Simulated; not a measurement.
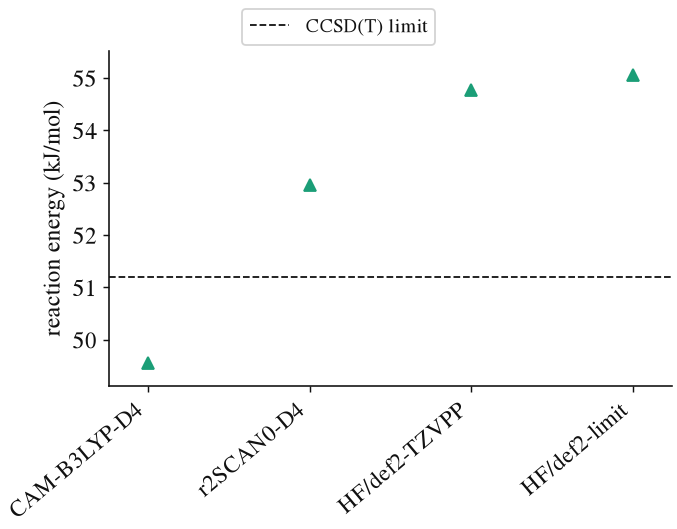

Electronic reaction energy of C₂H₇Al (C[CH2][AlH2]) + CH₆AlN (C[NH][AlH2]) → C₃H₁₀AlN (CC[N](C)[AlH2]) + AlH₃ ([AlH3]) (SMILES in brackets) at several levels (functionals in def2-TZVPP unless a basis is named), isolated molecules at PBE0-D4 triple-zeta geometries, minima by their frequencies, no zero-point or thermal terms. The line is frozen-core CCSD(T) at the basis limit (MP2 extrapolated from triple and quadruple zeta, plus CCSD(T) less MP2 in a smaller set).

What do zero-point energy and temperature add?

Zero-point change −5.0 kJ/mol; at 298.15 K and 1 bar the CCSD(T) limit plus thermal terms gives an enthalpy of reaction of 45.2 and a free energy of 58.8 kJ/mol (harmonic PBE0-D4 modes, ideal gas).

Give the values.

| level | kJ/mol | less CCSD(T) limit |
| --- | --- | --- |
| CAM-B3LYP-D4 | 49.6 | −1.6 |
| r2SCAN0-D4 | 53.0 | 1.8 |
| HF/def2-TZVPP | 54.8 | 3.6 |
| HF/def2-limit | 55.1 | 3.9 |
| CCSD(T) limit | 51.2 | 0.0 |

Note: one conformer of each flexible molecule.
